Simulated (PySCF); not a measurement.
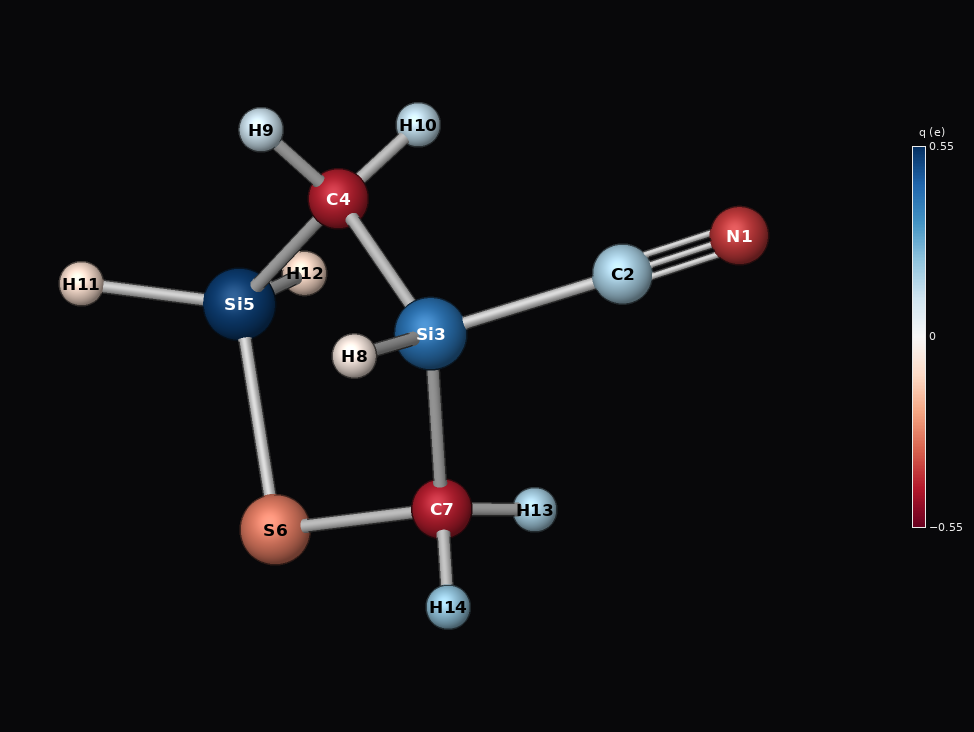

Atoms are coloured by their ESP-fitted charges. The computed structure is the end point of a GFN2-xTB optimisation. No frequency run is at hand to confirm it as a minimum. Method: PBE0/pcSseg-1, gas phase (PySCF 2.14.0).

List the ESP-fitted charges.

```tsv
atom	value (e)
N1	−0.39
C2	0.18
Si3	0.41
C4	−0.43
Si5	0.52
S6	−0.29
C7	−0.43
H8	−0.05
H9	0.12
H10	0.14
H11	−0.09
H12	−0.10
H13	0.18
H14	0.22
```

The geometry is semi-empirical. Around Si such bond lengths and angles can be off by a tenth of an ångström or more and by several degrees, and values that hang on the shape move with them.

Cost: the PBE0/pcSseg-1 NMR shielding run behind this (14 atoms in its input) needed 30 s of wall time on one thread of Arm Neoverse V2, with a peak memory of 0.8 GiB. The host was shared, so the time is rough.
